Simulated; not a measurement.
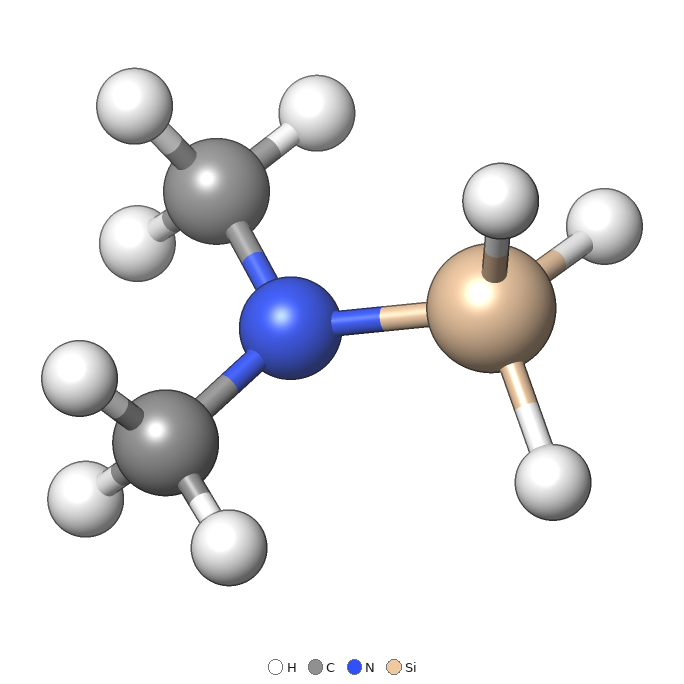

The geometry was computed by an optimisation with PBE0-D4/def2-TZVP. Method: RKS B3LYP-D4/def2-TZVPP.

> What is the dispersion correction?

−38.6 kJ/mol.

Time and hardware: the B3LYP-D4/def2-TZVPP run behind this (13 atoms in its input) took 0.9 s of wall time on 11 threads of AMD EPYC 7R13. The host was shared, so the time is rough. The program was a development build.
